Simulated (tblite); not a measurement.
**Geometry relaxation of C5H10SSi (part 1 of 3)**

C5H10SSi, SMILES CS[SiH]1CC=CC1, computed with GFN2-xTB geometry optimisation, gas phase (tblite 0.8.0).

It belongs to a series of runs on one base structure; here: H on Si replaced by SCH3.

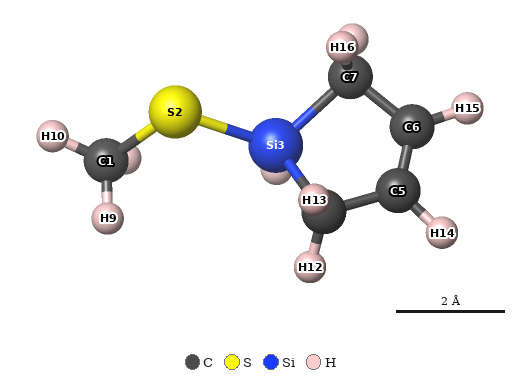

Figure 1. The input geometry (ball-and-stick view, seen at a tilt; atoms are numbered from 1 in the order of the input). Bond lengths as drawn: C–C 1.28 to 1.48 Å, C–H 1.09 to 1.13 Å, C–S 1.83 Å, C–Si 1.88 to 1.90 Å, H–Si 1.47 Å and S–Si 2.09 Å.

Input:
```
{"job": {"kind": "relax", "xc": "GFN2-xTB", "basis": "xTB"}, "charge": 0, "multiplicity": 1}
C      3.330000     0.039700     0.154000
S      1.786400    -0.166400     1.107400
Si     0.205800    -0.276200    -0.250900
C     -0.799200     1.302300    -0.420000
C     -2.091700     0.683100    -0.751200
C     -2.360100    -0.507100    -0.368200
C     -1.317200    -1.193000     0.420500
H      3.229800    -0.687900    -0.686400
H      3.338800     1.039700    -0.322000
H      4.218100    -0.153700     0.773200
H      0.557500    -0.826900    -1.567300
H     -0.389300     1.936800    -1.210700
H     -0.903800     1.830500     0.565100
H     -2.825000     1.279400    -1.370600
H     -3.322200    -1.014700    -0.593900
H     -1.444700    -1.006800     1.503100
H     -1.220300    -2.266700     0.216300
```

The first line tells a small driver script what to run in tblite; the rest is the geometry in Å.

Launched with:
```bash
OMP_NUM_THREADS=1 python <driver script> task.json out
```

What the program printed:
```
step      E/eV     max force
  0    -564.41168    4.379
  1    -564.57499    3.251
  2    -564.70008    0.656
  3    -564.74459    0.595
  4    -564.79043    0.802
  5    -564.81326    0.341
  6    -564.82233    0.317
  7    -564.83090    0.304
  8    -564.83984    0.351
  9    -564.84866    0.257
 10    -564.85513    0.188
 11    -564.85932    0.171
 12    -564.86295    0.177
 13    -564.86769    0.192
 14    -564.87364    0.246
 15    -564.87912    0.184
 16    -564.88250    0.136
 17    -564.88440    0.102
 18    -564.88595    0.091
 19    -564.88773    0.093
 20    -564.88959    0.123
 21    -564.89135    0.112
 22    -564.89308    0.111
 23    -564.89505    0.134
 24    -564.89721    0.125
 25    -564.89943    0.130
 26    -564.90193    0.136
 27    -564.90506    0.142
 28    -564.90860    0.170
 29    -564.91153    0.125
 30    -564.91319    0.109
 31    -564.91418    0.096
 32    -564.91536    0.087
 33    -564.91696    0.111
 34    -564.91862    0.107
 35    -564.92001    0.088
 36    -564.92124    0.088
 37    -564.92255    0.089
 38    -564.92392    0.089
 39    -564.92513    0.079
 40    -564.92619    0.084
 41    -564.92757    0.112
 42    -564.92991    0.151
 43    -564.93356    0.212
 44    -564.93695    0.218
 45    -564.93822    0.247
 46    -564.94159    0.108
 47    -564.94374    0.091
 48    -564.94679    0.138
 49    -564.94947    0.130
 50    -564.95128    0.104
 51    -564.95203    0.067
 52    -564.95256    0.057
 53    -564.95292    0.054
 54    -564.95344    0.053
 55    -564.95398    0.056
 56    -564.95456    0.059
 57    -564.95514    0.063
 58    -564.95586    0.069
 59    -564.95672    0.070
 60    -564.95763    0.075
 61    -564.95840    0.063
 62    -564.95899    0.054
 63    -564.95944    0.043
 64    -564.95978    0.043
 65    -564.96008    0.049
 66    -564.96037    0.054
 67    -564.96075    0.056
 68    -564.96123    0.050
 69    -564.96169    0.041
 70    -564.96199    0.042
 71    -564.96238    0.037
 72    -564.96269    0.035
 73    -564.96292    0.028
 74    -564.96306    0.026
 75    -564.96315    0.023
 76    -564.96321    0.016
 77    -564.96326    0.015
 78    -564.96331    0.016
 79    -564.96337    0.018
 80    -564.96344    0.018
 81    -564.96351    0.021
 82    -564.96359    0.024
 83    -564.96368    0.025
 84    -564.96378    0.027
 85    -564.96391    0.031
 86    -564.96406    0.034
 87    -564.96426    0.036
 88    -564.96456    0.042
 89    -564.96497    0.050
 90    -564.96539    0.056
 91    -564.96575    0.051
 92    -564.96607    0.037
 93    -564.96624    0.039
 94    -564.96638    0.028
 95    -564.96655    0.025
 96    -564.96687    0.038
 97    -564.96712    0.041
 98    -564.96742    0.049
 99    -564.96770    0.047
100    -564.96805    0.041
101    -564.96859    0.053
102    -564.96941    0.060
103    -564.97022    0.091
104    -564.96546    0.274
105    -564.97085    0.050
106    -564.97102    0.034
107    -564.97131    0.030
108    -564.97142    0.021
109    -564.97155    0.016
110    -564.97158    0.018
111    -564.97164    0.016
112    -564.97171    0.021
113    -564.97181    0.022
114    -564.97190    0.027
115    -564.97199    0.023
116    -564.97207    0.019
117    -564.97213    0.017
118    -564.97216    0.011
119    -564.97217    0.011
120    -564.97218    0.010
```

Trajectory as extended XYZ (Å, eV, eV/Å), 28 of the 121 frames kept, from step=0 to step=120:
```
17
Properties=species:S:1:pos:R:3:forces:R:3 step=0 energy=-564.41168
C     3.3300    0.0397    0.1540   -0.3790  -0.1580  -1.4330
S     1.7864   -0.1664    1.1074    1.1210  -0.0040   1.2100
Si    0.2058   -0.2762   -0.2509   -0.2750  -0.3210  -0.3670
C    -0.7992    1.3023   -0.4200    0.6260   0.4580   0.5260
C    -2.0917    0.6831   -0.7512   -1.3680   3.4740  -2.2880
C    -2.3601   -0.5071   -0.3682   -1.6470  -2.9080   0.5720
C    -1.3172   -1.1930    0.4205    0.8990  -0.5790   0.4000
H     3.2298   -0.6879   -0.6864    0.4780   0.3670   0.7030
H     3.3388    1.0397   -0.3220    0.1680  -0.4430   0.5890
H     4.2181   -0.1537    0.7732   -0.6730   0.1390  -0.2830
H     0.5575   -0.8269   -1.5673    0.1750   0.0440   0.1000
H    -0.3893    1.9368   -1.2107   -0.4580   0.3520   0.3530
H    -0.9038    1.8305    0.5651    0.3070  -0.0710  -0.9600
H    -2.8250    1.2794   -1.3706    0.7600  -0.5630   0.7410
H    -3.3222   -1.0147   -0.5939    0.7580   0.3640   0.2610
H    -1.4447   -1.0068    1.5031   -0.0240  -0.3550  -0.4530
H    -1.2203   -2.2667    0.2163   -0.4660   0.2050   0.3280
17
Properties=species:S:1:pos:R:3:forces:R:3 step=4 energy=-564.79043
C     3.3106    0.0346    0.1155   -0.2250  -0.0240  -0.0380
S     1.8423   -0.1698    1.1682   -0.0740  -0.0760   0.0520
Si    0.2169   -0.2873   -0.2452    0.2690   0.0730   0.2230
C    -0.7988    1.3015   -0.4274    0.0990  -0.0280  -0.1240
C    -2.1269    0.7060   -0.7831    0.0500   0.7370  -0.3130
C    -2.3745   -0.5141   -0.3677   -0.2270  -0.7420   0.1760
C    -1.2961   -1.2049    0.4166   -0.0540  -0.0770  -0.0790
H     3.2605   -0.6946   -0.6770    0.0920  -0.1530  -0.1740
H     3.3484    1.0336   -0.2945   -0.0390   0.1630  -0.0170
H     4.1683   -0.1436    0.7463    0.1280  -0.0290   0.0760
H     0.5774   -0.8258   -1.5639    0.2240   0.0280   0.1230
H    -0.4171    1.9751   -1.1890   -0.1900   0.2250  -0.0120
H    -0.8813    1.8416    0.5202    0.0710   0.0730  -0.1360
H    -2.8275    1.2883   -1.3654   -0.0160   0.0030   0.0860
H    -3.3104   -1.0186   -0.5810    0.1390   0.0020   0.1350
H    -1.4444   -1.0338    1.4850    0.0040  -0.1180  -0.0410
H    -1.2544   -2.2762    0.2406   -0.2510  -0.0570   0.0650
17
Properties=species:S:1:pos:R:3:forces:R:3 step=9 energy=-564.84866
C     3.2988    0.0269    0.1056    0.0510  -0.0040   0.0380
S     1.8461   -0.1919    1.1894    0.2100  -0.0410   0.0060
Si    0.2358   -0.2793   -0.2162   -0.1640  -0.0140  -0.1110
C    -0.7860    1.3082   -0.4557   -0.1650   0.0370  -0.0290
C    -2.1258    0.7152   -0.7938    0.0000  -0.2300   0.1150
C    -2.3722   -0.5204   -0.3730    0.0810   0.2230   0.0100
C    -1.2960   -1.2192    0.4029   -0.0180   0.0240   0.0040
H     3.2782   -0.7066   -0.6985   -0.0350   0.1190   0.1000
H     3.3271    1.0419   -0.2904   -0.0700  -0.1680   0.0450
H     4.1679   -0.1440    0.7403   -0.1040   0.0360  -0.1110
H     0.6493   -0.8150   -1.5167    0.2030  -0.0080   0.0500
H    -0.4600    2.0292   -1.2038    0.0190  -0.0960  -0.0660
H    -0.8630    1.8575    0.4869   -0.0080   0.0260   0.0080
H    -2.8418    1.3009   -1.3504    0.0050   0.0030   0.0390
H    -3.3052   -1.0336   -0.5506   -0.0160   0.0560   0.0050
H    -1.4447   -1.0619    1.4741   -0.0260   0.0140  -0.0060
H    -1.3155   -2.2961    0.2485    0.0370   0.0240  -0.0970
17
Properties=species:S:1:pos:R:3:forces:R:3 step=13 energy=-564.86769
C     3.2974    0.0214    0.1094   -0.0530  -0.0020  -0.0400
S     1.8612   -0.2145    1.1918   -0.1680  -0.0510   0.0780
Si    0.2283   -0.2730   -0.2156    0.1720  -0.0050   0.0610
C    -0.7965    1.3173   -0.4676    0.1110  -0.0720   0.0500
C    -2.1283    0.7124   -0.7883   -0.0700   0.1600  -0.0100
C    -2.3716   -0.5151   -0.3644   -0.1040  -0.0780   0.0400
C    -1.2993   -1.2227    0.3999    0.0470   0.0260  -0.0080
H     3.2746   -0.6966   -0.6986   -0.0140  -0.1160  -0.0720
H     3.3003    1.0273   -0.2877   -0.0060   0.1370  -0.0140
H     4.1703   -0.1404    0.7281    0.0820   0.0090   0.0280
H     0.7283   -0.8116   -1.4833    0.0770   0.0000  -0.0010
H    -0.4755    2.0273   -1.2299    0.0110  -0.1090  -0.0040
H    -0.8611    1.8702    0.4749   -0.0250   0.0490  -0.0490
H    -2.8474    1.3022   -1.3325   -0.0830   0.0180  -0.0220
H    -3.3060   -1.0250   -0.5355   -0.0800   0.0300  -0.0080
H    -1.4503   -1.0703    1.4710    0.0060  -0.0340   0.0120
H    -1.3315   -2.2969    0.2267    0.0970   0.0400  -0.0430
17
Properties=species:S:1:pos:R:3:forces:R:3 step=18 energy=-564.88595
C     3.2863    0.0170    0.1074   -0.0390   0.0030   0.0310
S     1.8588   -0.2467    1.2128    0.0860   0.0250  -0.0160
Si    0.2447   -0.2730   -0.2074   -0.0650   0.0110   0.0290
C    -0.7951    1.3091   -0.4715   -0.0500   0.0110  -0.0450
C    -2.1443    0.7237   -0.7743    0.0140  -0.0200  -0.0190
C    -2.3871   -0.5059   -0.3519    0.0050  -0.0200  -0.0100
C    -1.2966   -1.2159    0.3913   -0.0430  -0.0170  -0.0340
H     3.2649   -0.7051   -0.7038   -0.0200   0.0330   0.0460
H     3.2694    1.0309   -0.2820   -0.0300  -0.0440   0.0180
H     4.1761   -0.1312    0.7124   -0.0510   0.0090  -0.0170
H     0.8228   -0.8060   -1.4484   -0.0530   0.0280   0.0180
H    -0.4801    1.9914   -1.2584    0.0640  -0.0200  -0.0330
H    -0.8620    1.8956    0.4501    0.0520   0.0120  -0.0310
H    -2.8713    1.3103   -1.3171    0.0330   0.0270   0.0580
H    -3.3288   -1.0076   -0.5200    0.0120   0.0150   0.0550
H    -1.4500   -1.0897    1.4670    0.0460  -0.0420  -0.0340
H    -1.3146   -2.2850    0.1922    0.0400  -0.0130  -0.0180
17
Properties=species:S:1:pos:R:3:forces:R:3 step=22 energy=-564.89308
C     3.2738    0.0167    0.1109   -0.0020   0.0040   0.0050
S     1.8638   -0.2557    1.2243   -0.0880   0.0120   0.0590
Si    0.2413   -0.2704   -0.1925    0.0670   0.0390  -0.0100
C    -0.7941    1.3068   -0.4846    0.0460   0.0090  -0.0040
C    -2.1477    0.7256   -0.7718    0.0050   0.0010   0.0070
C    -2.3944   -0.5044   -0.3522    0.0380  -0.0020   0.0700
C    -1.3001   -1.2195    0.3773    0.0870  -0.0610   0.0310
H     3.2521   -0.7055   -0.6975   -0.0220  -0.0060  -0.0220
H     3.2437    1.0287   -0.2764   -0.0130   0.0260  -0.0250
H     4.1693   -0.1245    0.7049    0.0200   0.0070   0.0360
H     0.8459   -0.7915   -1.4219   -0.0450  -0.0120  -0.0600
H    -0.4628    1.9668   -1.2843    0.0000  -0.0170  -0.0380
H    -0.8470    1.9130    0.4246    0.0020   0.0300  -0.0300
H    -2.8782    1.3253   -1.2928   -0.0040   0.0250   0.0150
H    -3.3442   -0.9987   -0.4940    0.0170   0.0260   0.0110
H    -1.4351   -1.1157    1.4558   -0.0630  -0.0120   0.0260
H    -1.2933   -2.2851    0.1687   -0.0450  -0.0690  -0.0710
17
Properties=species:S:1:pos:R:3:forces:R:3 step=27 energy=-564.90506
C     3.2511    0.0206    0.1238   -0.0540   0.0120   0.0350
S     1.8480   -0.2539    1.2591    0.1030   0.0350  -0.0920
Si    0.2512   -0.2631   -0.1780   -0.0400  -0.0960  -0.0140
C    -0.7744    1.3065   -0.5080   -0.0170   0.0040   0.0080
C    -2.1394    0.7285   -0.7578    0.0470   0.0670   0.0390
C    -2.3835   -0.4998   -0.3305   -0.0080  -0.0250  -0.0190
C    -1.2801   -1.2451    0.3646   -0.1260   0.0580  -0.0200
H     3.2201   -0.7032   -0.6858   -0.0050   0.0080   0.0770
H     3.2015    1.0294   -0.2748    0.0160  -0.0200   0.0410
H     4.1570   -0.1095    0.7076   -0.0480   0.0210  -0.0170
H     0.8432   -0.7747   -1.4159    0.0240  -0.0410  -0.0640
H    -0.4352    1.9217   -1.3409   -0.0550  -0.0100  -0.0080
H    -0.8213    1.9553    0.3706    0.0240   0.0460  -0.0250
H    -2.8818    1.3502   -1.2421    0.0470  -0.0940   0.0470
H    -3.3501   -0.9736   -0.4443    0.0860   0.0200   0.0240
H    -1.4350   -1.1721    1.4448    0.0260  -0.1050  -0.0320
H    -1.2784   -2.3052    0.1061   -0.0210   0.1200   0.0180
17
Properties=species:S:1:pos:R:3:forces:R:3 step=31 energy=-564.91418
C     3.2260    0.0266    0.1375    0.0350   0.0200  -0.0140
S     1.8426   -0.2523    1.2800   -0.0550  -0.0030  -0.0210
Si    0.2569   -0.2731   -0.1708   -0.0110   0.0430  -0.0330
C    -0.7538    1.3061   -0.5259   -0.0130   0.0010   0.0030
C    -2.1267    0.7388   -0.7324   -0.0310  -0.0210  -0.0010
C    -2.3749   -0.4896   -0.3127   -0.0260   0.0140   0.0370
C    -1.2765   -1.2570    0.3513    0.0280  -0.0090   0.0170
H     3.1907   -0.7032   -0.6640    0.0220  -0.0190   0.0110
H     3.1632    1.0307   -0.2662    0.0230   0.0390  -0.0020
H     4.1405   -0.0907    0.7070    0.0140   0.0120   0.0310
H     0.8607   -0.7683   -1.4156   -0.0070  -0.0410   0.0170
H    -0.4271    1.8761   -1.3961   -0.0230  -0.0110   0.0050
H    -0.7924    2.0052    0.3134    0.0960  -0.0050   0.0020
H    -2.8832    1.3577   -1.1895   -0.0070   0.0360  -0.0230
H    -3.3476   -0.9481   -0.3960   -0.0500  -0.0140  -0.0240
H    -1.4325   -1.2454    1.4316    0.0330  -0.0300   0.0280
H    -1.2729   -2.3014    0.0469   -0.0280  -0.0110  -0.0330
17
Properties=species:S:1:pos:R:3:forces:R:3 step=36 energy=-564.92124
C     3.2193    0.0399    0.1467   -0.0250  -0.0120   0.0420
S     1.8241   -0.2456    1.2796    0.0470   0.0280   0.0100
Si    0.2531   -0.2745   -0.1819    0.0020  -0.0630   0.0270
C    -0.7460    1.3063   -0.5384   -0.0030  -0.0160  -0.0320
C    -2.1286    0.7464   -0.7091   -0.0220   0.0690   0.0380
C    -2.3807   -0.4798   -0.2842   -0.0250  -0.0050   0.0120
C    -1.2741   -1.2675    0.3473   -0.0530  -0.0110  -0.0390
H     3.1850   -0.7058   -0.6408    0.0610   0.0600  -0.0220
H     3.1527    1.0439   -0.2607    0.0240  -0.0460  -0.0160
H     4.1313   -0.0705    0.7229   -0.0150   0.0180   0.0280
H     0.8623   -0.7875   -1.4153   -0.0020  -0.0340  -0.0080
H    -0.4360    1.8437   -1.4341   -0.0080   0.0070  -0.0390
H    -0.7309    2.0349    0.2765   -0.0250  -0.0560   0.0100
H    -2.8836    1.3720   -1.1622   -0.0120   0.0030   0.0130
H    -3.3575   -0.9348   -0.3717    0.0210   0.0290   0.0300
H    -1.4132   -1.3119    1.4302    0.0270   0.0370  -0.0390
H    -1.2842   -2.2973   -0.0062    0.0090  -0.0080  -0.0160
17
Properties=species:S:1:pos:R:3:forces:R:3 step=40 energy=-564.92619
C     3.2169    0.0463    0.1586    0.0360   0.0160  -0.0230
S     1.8180   -0.2365    1.2828   -0.0190   0.0020  -0.0240
Si    0.2506   -0.2879   -0.1870    0.0220   0.0400  -0.0320
C    -0.7413    1.3014   -0.5533   -0.0030  -0.0240   0.0090
C    -2.1363    0.7608   -0.6850    0.0290  -0.0470  -0.0630
C    -2.3893   -0.4676   -0.2650    0.0080  -0.0140  -0.0240
C    -1.2806   -1.2760    0.3359    0.0270   0.0170  -0.0150
H     3.2013   -0.6939   -0.6339    0.0250  -0.0260   0.0110
H     3.1534    1.0437   -0.2619   -0.0020   0.0390   0.0150
H     4.1243   -0.0534    0.7429    0.0030   0.0050   0.0340
H     0.8668   -0.8110   -1.4120    0.0100  -0.0300  -0.0140
H    -0.4486    1.8271   -1.4646   -0.0070  -0.0410   0.0440
H    -0.6969    2.0352    0.2566   -0.0210  -0.0340  -0.0210
H    -2.8903    1.3847   -1.1433   -0.0040   0.0170   0.0770
H    -3.3655   -0.9213   -0.3497   -0.0420   0.0400   0.0530
H    -1.3947   -1.3419    1.4202   -0.0310   0.0150  -0.0370
H    -1.2947   -2.2977   -0.0429   -0.0310   0.0240   0.0100
17
Properties=species:S:1:pos:R:3:forces:R:3 step=44 energy=-564.93695
C     3.2040    0.0774    0.1942    0.0750   0.0440  -0.0210
S     1.7910   -0.2114    1.2953   -0.0780  -0.0550  -0.0210
Si    0.2603   -0.3112   -0.2083   -0.0410  -0.1330  -0.1680
C    -0.7179    1.2734   -0.6095   -0.0210   0.0130  -0.0550
C    -2.1367    0.7834   -0.6351   -0.0180  -0.0420   0.0670
C    -2.4049   -0.4395   -0.2097    0.0430   0.0110   0.0070
C    -1.2830   -1.3028    0.2813    0.0170  -0.0530   0.0140
H     3.2332   -0.6739   -0.5890    0.0040  -0.0380   0.0760
H     3.1192    1.0637   -0.2490    0.0460   0.0460   0.0310
H     4.0929    0.0131    0.8127    0.0160   0.0290  -0.0450
H     0.9024   -0.8819   -1.4066   -0.0090   0.0530   0.0730
H    -0.4673    1.7151   -1.5751    0.0330   0.0400   0.0370
H    -0.5954    2.0585    0.1423   -0.0610  -0.0190  -0.0510
H    -2.9119    1.4422   -0.9996    0.0520   0.0500   0.0160
H    -3.4104   -0.8366   -0.2128    0.0400  -0.0270   0.0530
H    -1.3581   -1.4714    1.3582   -0.0760   0.0330  -0.0550
H    -1.3244   -2.2860   -0.1910   -0.0220   0.0490   0.0440
17
Properties=species:S:1:pos:R:3:forces:R:3 step=49 energy=-564.94947
C     3.2128    0.1050    0.2166   -0.0210  -0.0090   0.0130
S     1.7630   -0.2051    1.2731   -0.0010  -0.0280  -0.0150
Si    0.2547   -0.3480   -0.2565    0.0030   0.0750   0.0520
C    -0.7108    1.2513   -0.6538    0.0190   0.0520   0.0140
C    -2.1401    0.7962   -0.5978    0.0320   0.0660  -0.0680
C    -2.4117   -0.4240   -0.1734   -0.0510  -0.0090   0.0040
C    -1.2914   -1.3238    0.2472   -0.0690  -0.0030   0.0220
H     3.2783   -0.6635   -0.5468   -0.0020   0.0140   0.0060
H     3.1283    1.0871   -0.2363    0.0140  -0.0020   0.0010
H     4.0851    0.0616    0.8588   -0.0020   0.0250   0.0210
H     0.9332   -0.9373   -1.4088    0.0380  -0.0120  -0.1240
H    -0.4884    1.6826   -1.6331   -0.0100  -0.0440   0.0600
H    -0.5510    2.0501    0.0793    0.0010  -0.0750  -0.0590
H    -2.9119    1.4861   -0.9090    0.0240   0.0040   0.0210
H    -3.4242   -0.7961   -0.1160   -0.0020  -0.0310   0.0410
H    -1.3577   -1.5269    1.3177    0.0130  -0.0040  -0.0270
H    -1.3753   -2.2832   -0.2628    0.0150  -0.0190   0.0380
17
Properties=species:S:1:pos:R:3:forces:R:3 step=53 energy=-564.95292
C     3.2147    0.1232    0.2344   -0.0030   0.0000   0.0120
S     1.7462   -0.1943    1.2617   -0.0080  -0.0400   0.0080
Si    0.2537   -0.3662   -0.2813   -0.0010  -0.0230  -0.0260
C    -0.7037    1.2357   -0.6795   -0.0090  -0.0040  -0.0050
C    -2.1383    0.8059   -0.5798   -0.0030  -0.0030   0.0020
C    -2.4194   -0.4117   -0.1510    0.0020  -0.0100   0.0140
C    -1.3011   -1.3353    0.2238    0.0050   0.0050   0.0020
H     3.3053   -0.6531   -0.5180   -0.0020   0.0150  -0.0120
H     3.1355    1.1011   -0.2291   -0.0130  -0.0120  -0.0080
H     4.0728    0.0962    0.8968   -0.0080   0.0100   0.0220
H     0.9331   -0.9748   -1.4313    0.0010   0.0510  -0.0170
H    -0.4968    1.6474   -1.6683   -0.0150  -0.0160  -0.0070
H    -0.5156    2.0413    0.0349    0.0160  -0.0090   0.0010
H    -2.9089    1.5151   -0.8457    0.0220   0.0130  -0.0170
H    -3.4349   -0.7672   -0.0488    0.0130  -0.0030   0.0090
H    -1.3507   -1.5691    1.2885    0.0060   0.0080  -0.0100
H    -1.3990   -2.2821   -0.3089   -0.0060   0.0180   0.0320
```

The GFN2-xTB geometry optimisation behind this (17 atoms in its input) took 0.82 s of wall time on one thread of Arm Neoverse V2, with a peak memory of 0.18 GiB. The host was shared with other jobs.
